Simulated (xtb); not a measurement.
# Geometry relaxation, with input and output: C$_{2}$H$_{6}$FNSi (part 1 of 2)

System: C$_{2}$H$_{6}$FNSi, SMILES C=C(F)N[SiH3].
Method: GFN2-xTB (xtb 6.7.1).

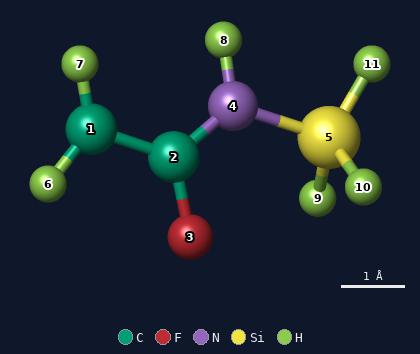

The input geometry (ball-and-stick view, seen at a tilt; atoms are numbered from 1 in the order of the input). Bond lengths as drawn: C–C 1.44 Å, C–F 1.33 Å, C–H 1.08 to 1.16 Å, C–N 1.34 Å, H–N 1.08 Å, H–Si 1.39 to 1.55 Å and N–Si 1.71 Å.

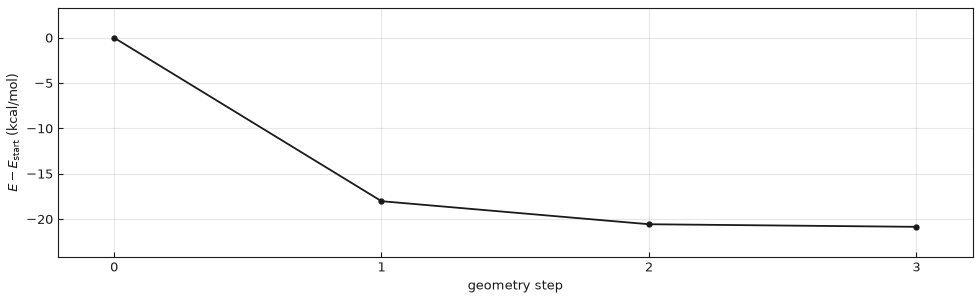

Progress of the relaxation, step by step (steps are counted from 0).

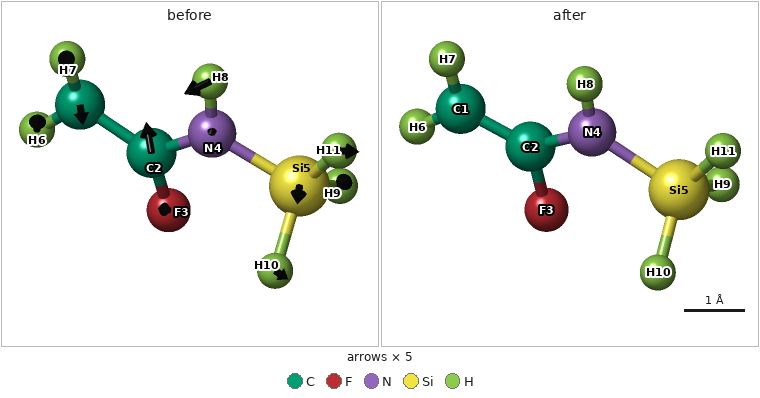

Before (left) and after (right) the relaxation, at one scale (ball-and-stick view, seen at a tilt). The black arrows give the displacements, magnified 5 times. The atom that moves furthest after the best rigid fit is C2 (0.11 Å). Largest moves by element: C 0.11 Å, H 0.10 Å, Si 0.07 Å, F 0.05 Å, N 0.02 Å. Among the contacts that change: C1–C2 1.445 → 1.328 Å, C1–H6 1.164 → 1.071 Å, Si5–H9 1.547 → 1.462 Å, Si5–H11 1.387 → 1.461 Å. Among the angles that change: H6–C1–H7 127.3° → 118.4°, C2–C1–H6 112.3° → 121.2°, Si5–N4–H8 113.4° → 121.2°. Over 3 geometry steps the energy falls by 20.8 kcal/mol. (Atoms are counted from 1 in the order of the input.)

The input and output of the run follow.

The input (geom.xyz):
```
11
C2H6FNSi
C     -0.86666000     2.02550000     0.15532000
C     -0.12519000     0.80514000     0.37385000
F      0.41670000     0.53696000     1.55652000
N     -0.16248000    -0.23604000    -0.46341000
Si     0.62728000    -1.72484000    -0.19118000
H     -0.75647000     2.77350000     1.04052000
H     -1.28548000     2.22233000    -0.81830000
H     -0.72098000    -0.20937000    -1.38518000
H      0.06939000    -2.32701000     1.12022000
H      2.06126000    -1.37345000     0.07171000
H      0.45828000    -2.41857000    -1.38006000
```

File xtb.inp:
```
$chrg 0
$spin 0
$end
```

Run as:
```bash
xtb -o crude --input xtb.inp --gfn 2 -- geom.xyz > run.log 2> xtb.err
```

The program's output:
```
* xtb version 6.7.1
   ID    Z sym.   atoms
    1    6 C      1, 2
    2    9 F      3
    3    7 N      4
    4   14 Si     5
    5    1 H      6-11

           -------------------------------------------------
          |                Calculation Setup                |
           -------------------------------------------------

          program call               : xtb -o crude --input xtb.inp --gfn 2 -- geom.xyz
          coordinate file            : geom.xyz
          omp threads                :                     1

           -------------------------------------------------
          |                 G F N 2 - x T B                 |
           -------------------------------------------------

      * Hamiltonian:
        H0-scaling (s, p, d)           1.850000    2.230000    2.230000
        zeta-weighting                 0.500000
      * Dispersion:
        s8                             2.700000
        a1                             0.520000
        a2                             5.000000
        s9                             5.000000
      * Repulsion:
        kExp                           1.500000    1.000000
        rExp                           1.000000
      * Coulomb:
        alpha                          2.000000
        third order                    shell-resolved
        anisotropic                    true
        a3                             3.000000
        a5                             4.000000
        cn-shift                       1.200000
        cn-exp                         4.000000
        max-rad                        5.000000

          ...................................................
          :                      SETUP                      :
          :.................................................:
          :  # basis functions                  32          :
          :  # atomic orbitals                  31          :
          :  # shells                           17          :
          :  # electrons                        30          :
          :  max. iterations                   250          :
          :  Hamiltonian                  GFN2-xTB          :
          :  restarted?                      false          :
          :  GBSA solvation                  false          :
          :  PC potential                    false          :
          :  electronic temp.          300.0000000     K    :
          :  accuracy                    1.0000000          :
          :  -> integral cutoff          0.2500000E+02      :
          :  -> integral neglect         0.1000000E-07      :
          :  -> SCF convergence          0.1000000E-05 Eh   :
          :  -> wf. convergence          0.1000000E-03 e    :
          :  Broyden damping             0.4000000          :
          :  net charge                          0          :
          :  unpaired electrons                  0          :
          ...................................................

 iter      E             dE          RMSdq      gap      omega  full diag
   1    -16.7261075 -0.167261E+02  0.580E+00    4.17       0.0  T
   2    -16.7589007 -0.327932E-01  0.518E+00    3.49       1.0  T
   3    -16.8343425 -0.754418E-01  0.305E+00    3.83       1.0  T
   4    -16.8392580 -0.491545E-02  0.181E+00    3.63       1.0  T
   5    -16.8455410 -0.628299E-02  0.423E-01    3.67       1.0  T
   6    -16.8457376 -0.196621E-03  0.193E-01    3.67       1.0  T
   7    -16.8457722 -0.345757E-04  0.720E-02    3.66       1.0  T
   8    -16.8457750 -0.284831E-05  0.389E-02    3.66       1.0  T
   9    -16.8457776 -0.257362E-05  0.107E-02    3.66       2.8  T
  10    -16.8457778 -0.238798E-06  0.380E-03    3.66       7.9  T
  11    -16.8457779 -0.555038E-07  0.694E-04    3.66      43.4  T
  12    -16.8457779 -0.853522E-09  0.257E-04    3.66     117.3  T

   *** convergence criteria satisfied after 12 iterations ***

         #    Occupation            Energy/Eh            Energy/eV
      -------------------------------------------------------------
         1        2.0000           -0.8201173             -22.3165
       ...           ...                  ...                  ...
         9        2.0000           -0.4882933             -13.2871
        10        2.0000           -0.4644688             -12.6388
        11        2.0000           -0.4635931             -12.6150
        12        2.0000           -0.4427769             -12.0486
        13        2.0000           -0.4399152             -11.9707
        14        2.0000           -0.4233448             -11.5198
        15        2.0000           -0.3539705              -9.6320 (HOMO)
        16                         -0.2196037              -5.9757 (LUMO)
        17                         -0.1907761              -5.1913
        18                         -0.1753046              -4.7703
        19                         -0.1639668              -4.4618
        20                         -0.0607218              -1.6523
       ...                                ...                  ...
        31                          0.8616627              23.4470
      -------------------------------------------------------------
                  HL-Gap            0.1343668 Eh            3.6563 eV
             Fermi-level           -0.2867871 Eh           -7.8039 eV

 SCC (total)                   0 d,  0 h,  0 min,  0.007 sec
 SCC setup                      ...        0 min,  0.000 sec (  1.732%)
 Dispersion                     ...        0 min,  0.000 sec (  0.908%)
 classical contributions        ...        0 min,  0.000 sec (  0.773%)
 integral evaluation            ...        0 min,  0.001 sec ( 15.048%)
 iterations                     ...        0 min,  0.004 sec ( 52.575%)
 molecular gradient             ...        0 min,  0.002 sec ( 27.081%)
 printout                       ...        0 min,  0.000 sec (  1.726%)

         :::::::::::::::::::::::::::::::::::::::::::::::::::::
         ::                     SUMMARY                     ::
         :::::::::::::::::::::::::::::::::::::::::::::::::::::
         :: total energy             -16.699204133135 Eh    ::
         :: gradient norm              0.195449179853 Eh/a0 ::
         :: HOMO-LUMO gap              3.656306082072 eV    ::
         ::.................................................::
         :: SCC energy               -16.845775270705 Eh    ::
         :: -> isotropic ES            0.031674178991 Eh    ::
         :: -> anisotropic ES          0.005697790339 Eh    ::
         :: -> anisotropic XC          0.001772133816 Eh    ::
         :: -> dispersion             -0.006243259654 Eh    ::
         :: repulsion energy           0.146571137570 Eh    ::
         :: add. restraining           0.000000000000 Eh    ::
         :: total charge               0.000000000000 e     ::
         :::::::::::::::::::::::::::::::::::::::::::::::::::::

      -----------------------------------------------------------
     |                   =====================                   |
     |                        A N C O P T                        |
     |                   =====================                   |
     |               Approximate Normal Coordinate               |
     |                Rational Function Optimizer                |
      -----------------------------------------------------------
      -----------------------------------------------------------
     |                   =====================                   |
     |                        A N C O P T                        |
     |                   =====================                   |
     |               Approximate Normal Coordinate               |
     |                Rational Function Optimizer                |
      -----------------------------------------------------------

          ...................................................
          :                      SETUP                      :
          :.................................................:
          :   optimization level             crude          :
          :   max. optcycles                   200          :
          :   ANC micro-cycles                  20          :
          :   degrees of freedom                27          :
          :.................................................:
          :   RF solver                   davidson          :
          :   write xtbopt.log                true          :
          :   linear?                        false          :
          :   energy convergence         0.5000000E-03 Eh   :
          :   grad. convergence          0.1000000E-01 Eh/α :
          :   maxmium RF displ.          1.0000000          :
          :   Hlow (freq-cutoff)         0.1000000E-01      :
          :   Hmax (freq-cutoff)         5.0000000          :
          :   S6 in model hess.         20.0000000          :
          ...................................................

generating ANC from exact Hessian ...
Using Lindh-Hessian (1995)
 Shifting diagonal of input Hessian by    6.5562671920869741E-003
 Lowest  eigenvalues of input Hessian
    0.000000    0.000000    0.000000    0.000000    0.000000    0.000000
    0.010000    0.011121    0.016660    0.017999    0.022019    0.025177
    0.030219    0.041240    0.044670    0.051586    0.071400    0.074334
 Highest eigenvalues
    0.791384    1.062527    1.156779    1.384678    1.896990    2.005196

........................................................................
.............................. CYCLE    1 ..............................
........................................................................

 iter      E             dE          RMSdq      gap      omega  full diag
   1    -16.8457779 -0.168458E+02  0.104E-04    3.66       0.0  T
   2    -16.8457779 -0.212594E-10  0.315E-05    3.66     958.2  T
   3    -16.8457779 -0.554223E-12  0.385E-05    3.66     782.2  T
     SCC iter.                  ...        0 min,  0.001 sec
     gradient                   ...        0 min,  0.002 sec
 * total energy  :   -16.6992041 Eh     change       -0.9971401E-10 Eh
   gradient norm :     0.1954503 Eh/α   predicted     0.0000000E+00 (-100.00%)
   displ. norm   :     0.2910187 α      lambda       -0.4138793E-01
   maximum displ.:     0.1526642 α      in ANC's #19, #18, #17, ...

........................................................................
.............................. CYCLE    2 ..............................
........................................................................

 iter      E             dE          RMSdq      gap      omega  full diag
   1    -16.8968285 -0.168968E+02  0.688E-01    4.37       0.0  T
   2    -16.8972311 -0.402593E-03  0.507E-01    4.36       1.0  T
   3    -16.8971335  0.976541E-04  0.288E-01    4.34       1.0  T
   4    -16.8973362 -0.202737E-03  0.130E-01    4.37       1.0  T
   5    -16.8974153 -0.790618E-04  0.433E-02    4.36       1.0  T
   6    -16.8974160 -0.691755E-06  0.784E-03    4.36       3.8  T
   7    -16.8974160 -0.440826E-07  0.397E-03    4.36       7.6  T
   8    -16.8974160 -0.178079E-07  0.117E-03    4.36      25.7  T
   9    -16.8974160 -0.635847E-09  0.442E-04    4.36      68.2  T
  10    -16.8974160 -0.966942E-10  0.101E-04    4.36     299.6  T
     SCC iter.                  ...        0 min,  0.003 sec
     gradient                   ...        0 min,  0.002 sec
 * total energy  :   -16.7279241 Eh     change       -0.2871999E-01 Eh
   gradient norm :     0.0724402 Eh/α   predicted    -0.2244659E-01 ( -21.84%)
   displ. norm   :     0.2111269 α      lambda       -0.9154822E-02
   maximum displ.:     0.0811160 α      in ANC's #18, #19, #1, ...

........................................................................
.............................. CYCLE    3 ..............................
........................................................................

 iter      E             dE          RMSdq      gap      omega  full diag
   1    -16.9210113 -0.169210E+02  0.465E-01    4.74       0.0  T
   2    -16.9211923 -0.180914E-03  0.342E-01    4.73       1.0  T
   3    -16.9211943 -0.204801E-05  0.193E-01    4.72       1.0  T
   4    -16.9212723 -0.779883E-04  0.642E-02    4.73       1.0  T
   5    -16.9212871 -0.147972E-04  0.254E-02    4.72       1.2  T
   6    -16.9212873 -0.196920E-06  0.454E-03    4.72       6.6  T
   7    -16.9212873 -0.124980E-07  0.245E-03    4.72      12.3  T
   8    -16.9212873 -0.723730E-08  0.785E-04    4.72      38.4  T
   9    -16.9212873 -0.230138E-09  0.223E-04    4.72     135.2  T
     SCC iter.                  ...        0 min,  0.002 sec
     gradient                   ...        0 min,  0.002 sec
 * total energy  :   -16.7319733 Eh     change       -0.4049180E-02 Eh
   gradient norm :     0.0230187 Eh/α   predicted    -0.4781443E-02 (  18.08%)
   displ. norm   :     0.0951538 α      lambda       -0.9370491E-03
   maximum displ.:     0.0374878 α      in ANC's #7, #12, #14, ...

........................................................................
.............................. CYCLE    4 ..............................
........................................................................

 iter      E             dE          RMSdq      gap      omega  full diag
   1    -16.9134744 -0.169135E+02  0.161E-01    4.62       0.0  T
   2    -16.9134851 -0.107010E-04  0.101E-01    4.63       1.0  T
   3    -16.9134828  0.235830E-05  0.272E-02    4.62       1.1  T
   4    -16.9134854 -0.260572E-05  0.132E-02    4.63       2.3  T
   5    -16.9134862 -0.777721E-06  0.664E-03    4.63       4.5  T
   6    -16.9134862 -0.845276E-08  0.118E-03    4.63      25.5  T
   7    -16.9134862 -0.470993E-08  0.604E-04    4.63      49.9  T
   8    -16.9134862 -0.315939E-09  0.188E-04    4.63     160.1  T
     SCC iter.                  ...        0 min,  0.002 sec
     gradient                   ...        0 min,  0.002 sec
 * total energy  :   -16.7324288 Eh     change       -0.4554588E-03 Eh
   gradient norm :     0.0063901 Eh/α   predicted    -0.4727681E-03 (   3.80%)
   displ. norm   :     0.0483811 α      lambda       -0.1306976E-03
   maximum displ.:     0.0253956 α      in ANC's #2, #4, #11, ...
```

Run time: the xtb run behind this (11 atoms in its input) took 0.07 s of wall time on one thread of Intel Xeon at 2.7 GHz. The host was shared with other jobs.
